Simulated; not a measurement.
Sc$_{2}$NO$_{2}$: single-point calculation

The run: single-point calculation of Sc$_{2}$NO$_{2}$ (slab, 5 atoms in the cell). Method and program: DFT, PBE, dispersion d3bj, plane waves, PAW, Ueff = 4 eV on Sc d, no spin polarisation.

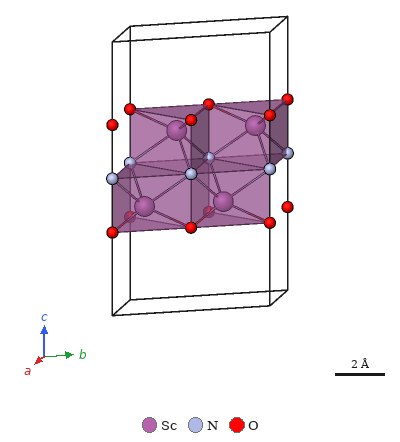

Fig. 1: The structure (polyhedral view of the 1 × 2 repeat of the cell, with the vacuum cut short, seen slightly off an axis; polyhedra are completed across the faces of the cell).

The input
```yaml
crystal:
  lattice:
    - [3.4153910258, 0.0, 0.0]
    - [-1.7076955129, 2.9578153922, 0.0]
    - [0.0, 0.0, 34.0]
  atoms:
    - { symbol: Sc, position: [0.3333333333, 0.6666666667, 0.5428748238] }
    - { symbol: Sc, position: [0.6666666667, 0.3333333333, 0.4571251762] }
    - { symbol: "N", position: [0.0, 0.0, 0.5] }
    - { symbol: O, position: [0.0, 0.0, 0.5666828429] }
    - { symbol: O, position: [0.0, 0.0, 0.4333171571] }
  periodic: [true, true, false]
kpoints:
  mp_grid: { grid: [12, 12, 1] }
hamiltonian:
  xc: pbe
  dispersion: d3bj
  hubbard: { sites: [{ species: Sc, l: d, u_eff: 4.0 }], double_counting: fll }
scf:
  occupations: { method: fermi_dirac, width: 0.3 }
output:
  forces: true
  eigenvalues: true
  stress: true
```

Hardware: 1 thread of an Arm (aarch64) CPU, shared host.

Command:
```bash
dft run input.yaml --threads 1 --pin off --max-ram 3072MiB --backend cpu --events-out ev --progress --plain --runs-dir out
```

Log
```
Sc: projections on atomic orbitals take those of the free atom [Ne] 3s2 3p6 3d1 4s2, of charge +0.00 (hamiltonian.pseudopotentials.projection_atoms); the dataset's partial waves leave at most 3.7e-7 of an orbital's norm unspanned inside its sphere
N: projections on atomic orbitals take those of the free atom [He] 2s2 2p3, of charge +0.00 (hamiltonian.pseudopotentials.projection_atoms); the dataset's partial waves leave at most 9.3e-9 of an orbital's norm unspanned inside its sphere
O: projections on atomic orbitals take those of the free atom [He] 2s2 2p4, of charge +0.00 (hamiltonian.pseudopotentials.projection_atoms); the dataset's partial waves leave at most 1.9e-8 of an orbital's norm unspanned inside its sphere
band count auto-derived: 30 (N_el = 39.0; filled up to band 20; 25 by the electrons, moments and atoms)
Engine: dft, aarch64-unknown-linux-gnu
Pseudopotentials: kind: paw
Pseudopotential: Sc, paw, valence charge 11, recommended cutoff 420 eV (normal), Sc.paw
Pseudopotential: N, paw, valence charge 5, recommended cutoff 420 eV (normal), N.paw
Pseudopotential: O, paw, valence charge 6, recommended cutoff 420 eV (normal), O.paw
Functional definition: PBE
  parameter kappa = 0.804
  parameter beta = 0.06672455060314922
  exchange = pbe_x(kappa = kappa, mu = beta*pi^2/3)
  correlation = pbe_c(beta = beta)
Crystal: 5 atoms, lattice volume = 343.471 Å³
Basis set: ecut = 420 eV, 6689 PW (Γ), exchange–correlation on 48×48×480 points (8 copies of the dense FFT grid, shifted against one another)
Bands: 30, of which v1, the nominal top of the filled ones, is band 20 counted from 1 (19 counted from 0)
Symmetry: 12 space group operations
Space group: P-3m1 (ITA 164), of the structure as read, at distance tolerance 7.0e-5 Å
k-points: 19 of 144
Non-local potential: Sc, projectors of the file, l = 0: 3, l = 1: 2, l = 2: 3, l = 3: 1
Non-local potential: N, projectors of the file, l = 0: 2, l = 1: 2, l = 2: 1
Non-local potential: O, projectors of the file, l = 0: 2, l = 1: 2, l = 2: 1
PAW form: soft (Blöchl's): semilocal exchange-correlation on the pseudo side does not see the compensation charge
PAW one-centre angular grid: Sc, 590 points (default); XC on 64 Gauss nodes
PAW one-centre angular grid: N, 110 points (default); XC on 64 Gauss nodes
PAW one-centre angular grid: O, 110 points (default); XC on 64 Gauss nodes
Initial density: superposition of atomic densities (neutral atoms: chi_scale 0, normalization atom)
Initial wavefunctions: pseudopotential atomic-orbital guess
Functional: x = pbe(κ = 0.804, μ = 0.2195149727645171), c = pbe(β = 0.06672455060314922)
SCF iter   1: F=—  HF=-5800.049614 eV  |F-HF|=—  |Δ(HF+E_count)|=         —  Δρ=7.95e-2  dr2=2.77e1  ethr=3.10e-3  ⟨swp⟩=9.6  Hψ=3618  notcnv=0
preconditioner: auto → LDOS  [metal: Δε(μ)=0.009 eV  Ē_g=13.746 eV  σ=0.300 eV  W_gap=0.01  n_scr=20 (ndim 8)  ℏωp=9.6 eV  f_vac=0.754  D(μ)=1.70/eV (n_scr^D=10)  β→1.0]
SCF iter   2: F=—  HF=-5804.930764 eV  |F-HF|=—  |Δ(HF+E_count)|=    4.88e0  Δρ=1.71e-1  dr2=1.28e2  ethr=3.10e-3  ⟨swp⟩=4.7  Hψ=2054  notcnv=0  recentre
SCF iter   3: F=—  HF=-5793.408756 eV  |F-HF|=—  |Δ(HF+E_count)|=    1.15e1  Δρ=3.24e-2  dr2=5.20e0  ethr=3.10e-3  ⟨swp⟩=4.6  Hψ=2024  notcnv=0
SCF iter   4: F=—  HF=-5792.218172 eV  |F-HF|=—  |Δ(HF+E_count)|=    1.19e0  Δρ=7.33e-3  dr2=1.66e-1  ethr=3.10e-3  ⟨swp⟩=4.3  Hψ=1468  notcnv=0
SCF iter   5: F=—  HF=-5792.193905 eV  |F-HF|=—  |Δ(HF+E_count)|=   2.43e-2  Δρ=2.51e-3  dr2=1.96e-2  ethr=4.25e-4  ⟨swp⟩=2.4  Hψ=1191  notcnv=0
SCF iter   6: F=—  HF=-5792.197714 eV  |F-HF|=—  |Δ(HF+E_count)|=   3.81e-3  Δρ=8.72e-4  dr2=1.28e-3  ethr=5.02e-5  ⟨swp⟩=3.2  Hψ=982  notcnv=0
SCF iter   7: F=—  HF=-5792.198197 eV  |F-HF|=—  |Δ(HF+E_count)|=   4.84e-4  Δρ=4.27e-4  dr2=2.86e-4  ethr=3.28e-6  ⟨swp⟩=2.7  Hψ=926  notcnv=0
SCF iter   8: F=—  HF=-5792.198804 eV  |F-HF|=—  |Δ(HF+E_count)|=   6.07e-4  Δρ=1.50e-4  dr2=3.42e-5  ethr=7.34e-7  ⟨swp⟩=3.3  Hψ=1070  notcnv=0
SCF iter   9: F=—  HF=-5792.198762 eV  |F-HF|=—  |Δ(HF+E_count)|=   4.22e-5  Δρ=8.56e-5  dr2=1.80e-5  ethr=8.78e-8  ⟨swp⟩=2.8  Hψ=992  notcnv=0
SCF iter  10: F=—  HF=-5792.198819 eV  |F-HF|=—  |Δ(HF+E_count)|=   5.66e-5  Δρ=2.39e-5  dr2=1.24e-6  ethr=4.61e-8  ⟨swp⟩=3.3  Hψ=1130  notcnv=0
SCF iter  11: F=—  HF=-5792.198824 eV  |F-HF|=—  |Δ(HF+E_count)|=   5.12e-6  Δρ=1.23e-5  dr2=3.49e-7  ethr=3.17e-9  ⟨swp⟩=3.5  Hψ=1202  notcnv=0
SCF iter  12: F=-5792.198827 eV  HF=-5792.198825 eV  |F-HF|=1.31e-6  |Δ(HF+E_count)|=   1.59e-6  Δρ=3.87e-6  dr2=2.65e-8  ethr=2.56e-10  ⟨swp⟩=12.1  Hψ=3382  notcnv=0
SCF 1 converged in 12 iterations: F = -5792.198827 eV  dr2 = 2.65e-8
  greatest PAW one-centre occupation: 0.998 electrons in one spin orbital (limit 2), on the Sc atom at site 1 (counted from 0), in its partial waves of l = 0
```

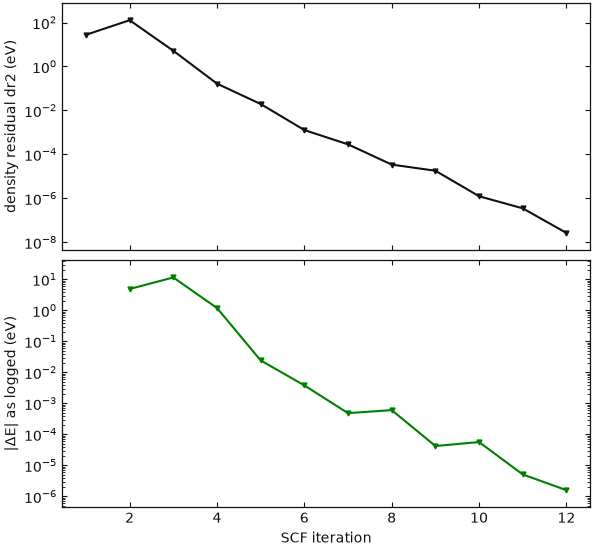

Fig. 2: Convergence of the self-consistent field: density residual dr2 and size of the energy change against the SCF iteration. The residual comes down, with one marked jump up, by a factor of about 5, at step 2.

```
SCF converged after 12 iterations
Free energy (F): -5792.198827 eV
Harris-Foulkes:  -5792.198825 eV  (|F-HF|=1.31e-6)
Internal energy: -5791.767347 eV  (E = F + TS)
E sigma→0 (E₀):  -5791.983087 eV
Entropy (-TS):   -0.431480 eV (-86.296 meV/atom)
Fermi energy:    -5.002833 eV
--- Per-component energies (eV) ---
  E_band       = -912.323956
  E_kinetic    = 994.268382
  E_local      = -91200.842942  (includes V_loc(G=0)·N_el)
  E_nonlocal   = 296.322573
  E_hartree    = 44916.026264
  E_xc         = -417.037560
  E_vxc        = -523.671356  (∫ρ·V_xc dr)
  E_hubbard    = 4.425142  (on-site DFT+U / exact-exchange correction)
  E_vhub       = 3.723796  (the Hubbard potential's part of the band-sum identity)
  E_paw        = -2348.542711  (= ΣΔE_a)
  E_vpaw       = -314.176878  (= ΣTr[D̂ρ^β])
  E_aug_tail   = 0.004966  (compensation charges beyond the density's cutoff)
  E_ewald      = 41964.422216
  E_disp       = -0.813677  (pairwise vdW)
  E_smearing   = -0.431480  (= −TS)
  E_closure    = -0.000000  (closes the sum)
  Σ components = -5792.198827   (vs F -5792.198827, Δ=0.00e0)
--- Forces (eV/Å), atoms counted from 1 ---
  atom   1  Sc    -0.00000000    -0.00000000     0.07005497
  atom   2  Sc     0.00000000     0.00000000    -0.07005497
  atom   3  N      0.00000000    -0.00000000     0.00000000
  atom   4  O      0.00000000     0.00000000     0.24616744
  atom   5  O      0.00000000    -0.00000000    -0.24616744
  max |Σ_I F_I| component: 5.55e-17 eV/Å
--- 2D stress c σ (N/m, compression-positive) ---
      -12.161560      -0.000000      -0.000000
        0.000000     -12.161560       0.000000
        0.000000       0.000000       0.000000
  P = ½ c Tr σ = -12.1616 N/m
--- Band table (eV; the first three rows and the last of 19) ---
  k-point 0: bands = ["-56.0862", "-56.0655", "-34.7103", "-34.6046", "-34.5450", "-34.5450", "-34.5360", "-34.5360", "-23.2190", "-23.0718", "-18.5130", "-10.0975", "-9.0769", "-9.0769", "-8.9617", "-8.9617", "-8.2724", "-6.6615", "-6.6615", "-5.2256", "-2.9766", "-2.2585", "-2.2585", "-1.9086", "-1.6894", "-1.0167", "-0.9444", "-0.9444", "-0.8564", "-0.8564"]
  k-point 1: bands = ["-56.0845", "-56.0651", "-34.7043", "-34.6094", "-34.5590", "-34.5543", "-34.5493", "-34.5389", "-23.1865", "-23.0462", "-18.4807", "-10.0670", "-9.1782", "-9.0437", "-9.0258", "-8.9374", "-8.2275", "-6.8639", "-6.7280", "-5.1798", "-2.6821", "-2.3532", "-2.2126", "-1.8336", "-1.6940", "-1.1420", "-0.9953", "-0.9402", "-0.7619", "-0.6762"]
  k-point 2: bands = ["-56.0792", "-56.0633", "-34.6884", "-34.6387", "-34.6120", "-34.5731", "-34.5606", "-34.5472", "-23.0988", "-22.9770", "-18.3958", "-9.9896", "-9.4186", "-9.1752", "-8.9545", "-8.8725", "-8.1139", "-7.3084", "-6.8947", "-5.0882", "-2.5426", "-2.1688", "-2.1104", "-1.8718", "-1.6026", "-1.1179", "-0.9495", "-0.7772", "-0.7526", "-0.7202"]
  k-point 18: bands = ["-56.0500", "-56.0500", "-34.7972", "-34.7620", "-34.6857", "-34.6857", "-34.5887", "-34.5887", "-22.6917", "-22.6519", "-17.9787", "-9.5670", "-9.3341", "-9.3341", "-9.2043", "-9.2043", "-8.1573", "-8.1573", "-7.6601", "-4.9829", "-3.1663", "-3.1663", "-1.7474", "-1.7474", "-1.7135", "-0.8373", "-0.8124", "-0.6530", "-0.6530", "-0.4964"]
  the weakly bound empty levels are not read free of the cell's end (hubbard_term)
Occupation matrices written to [file]
```

Summary

```csv
quantity,value
outcome,converged
electrons treated,39
free energy,−5792.1988 eV
Fermi energy,−5.003 eV
gap on the k-point mesh,none (metallic)
largest force (length of the vector),0.246 eV/Å
wall time,17 s
peak memory,0.65 GiB
```

Notes

Settings chosen away from the usual ones: hamiltonian.hubbard set to {"sites": [{"species": "Sc", "l": "d", "u_eff": 4.0}], "double_counting": "fll"}; scf.occupations.method set to fermi_dirac (from gaussian); scf.occupations.width set to 0.3 (from 0.1); basis.ecutwfc removed. These settings are looser than, or depart from, a standard set-up, so the numbers are not reference values for this system. The cell holds an odd number of electrons but the run has no spin polarisation, so it comes out as a metal.
